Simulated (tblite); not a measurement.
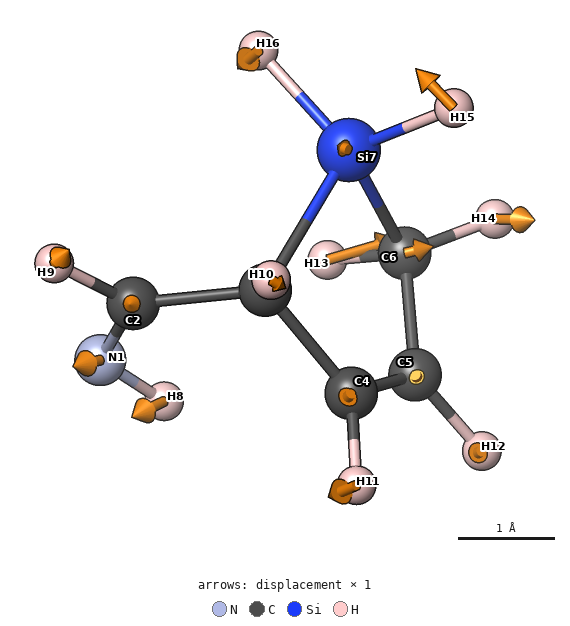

A relaxation of C$_{5}$H$_{9}$NSi. The starting structure is drawn; orange arrows show the displacements, at their true length. The two geometries are superimposed by the best rigid fit.

The picture is a ball-and-stick view, seen from a free direction.

The calculation used GFN2-xTB geometry optimisation, gas phase in tblite 0.8.0. 

Question: Atoms of which element are displaced furthest, and by how much?

Answer: Hydrogen: up to 0.81 Å, against 0.48 Å for nitrogen.

Question: What happened in the run?

Answer: An H atom moves most after the best rigid fit: 0.81 Å. Largest moves by element: H 0.81 Å, N 0.48 Å, C 0.33 Å, Si 0.18 Å. Some distances before and after: C–H 1.135 → 1.081 Å, C–C 1.464 → 1.500 Å, C–Si 1.875 → 1.908 Å, C–C 1.291 → 1.322 Å. Among the angles between lasting bonds that change: C–N–H 123.8° → 114.2°, C–C–Si 98.9° → 104.5°, C–C–Si 98.2° → 103.6°. Among other motions, torsion angles change about C–Si by about 25°, C–Si by about 25°, C–C by about 20°. The energy falls by 42.0 kJ/mol in 89 geometry steps.

Time and hardware: the GFN2-xTB geometry optimisation behind this (16 atoms in its input) took 0.59 s on one thread of Arm Neoverse V1, with a peak memory of 0.18 GiB. The host was shared, so the time is rough.
